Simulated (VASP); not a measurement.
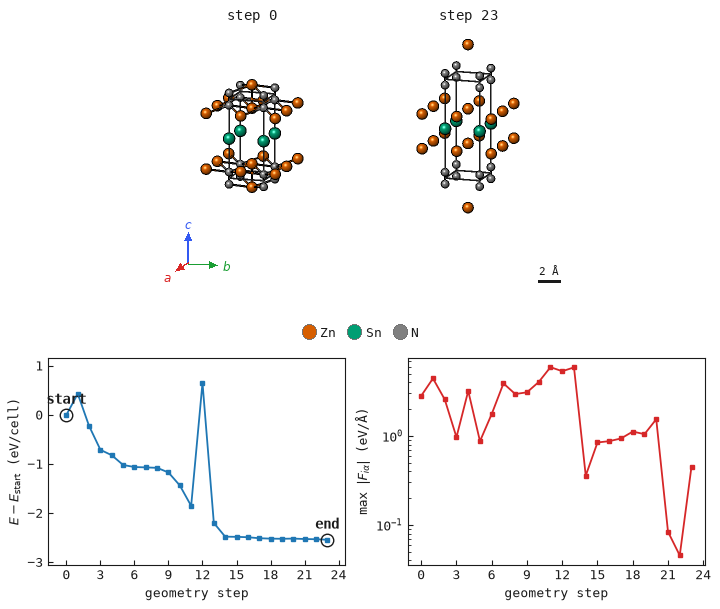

First and last geometry of a relaxation of a crystal of Zn$_{2}$SnN$_{2}$ (a generated structure, set up in P4/mmm), with the history of the run. A ball-and-stick model of the cell of the calculation, seen slightly off an axis.

The run lets cell and atoms move.

Method: Kohn-Sham DFT of a periodic cell, PBE, VASP PAW PBE potentials, recommended in VASP 6.6.1.

The input:
```
PREC = Normal
ENCUT = 520
EDIFF = 1E-4
ISMEAR = 0
SIGMA = 0.15
LREAL = F
LASPH = T
NELM = 60
ALGO = Fast
ISIF = 3
LWAVE = F
LCHARG = F
GGA = PE
IBRION = 2
NSW = 24
EDIFFG = -0.08
```

Command:
```bash
cat potpaw_PBE.64/Zn/POTCAR potpaw_PBE.64/Sn_d/POTCAR potpaw_PBE.64/N/POTCAR > POTCAR
mpirun -np 1 vasp_std > vasp.out
```

> Read the history and describe the run.

The relaxation stopped without meeting its thresholds, so the last structure isn't shown to be converged. The largest moves relative to the cell, 1.67 Å, are those of Zn atoms. Largest moves by element: Zn 1.67 Å, N 0.17 Å. Sn stays in place. The volume changes by +25.2 %, with a = b unchanged at 3.373 Å, c 7.526 → 9.417 Å (+25.1 %). Some distances before and after: Zn–Zn 2.223 → 6.112 Å, N–Zn 2.442 → 3.452 Å, N–N 1.177 → 1.122 Å. Bonds break: Zn–Zn (2.22 → 6.11 Å). The space group stays P4/mmm (No. 123). After 23 geometry steps the energy has fallen by 2.543 eV per cell of the calculation. Largest force component: 2.8 eV/Å at the start, 0.45 eV/Å at the end. The pressure goes from 8.07 to 0.73 GPa. At step 12 the optimiser overshot: the energy rose above the start, and later steps came back. The volume changes by over a tenth within one run on a fixed set of plane waves, so the end point should be relaxed again from the new cell.

Limits of the set-up: layers or molecules are held without a dispersion correction, so their spacing is unreliable.

Time and hardware: the PBE cell relaxation behind this (5 atoms in its input) lasted 2.7 min of wall time on one MPI rank of Intel Xeon Platinum 8559C (Emerald Rapids). The host was shared with other jobs, which can slow a run.
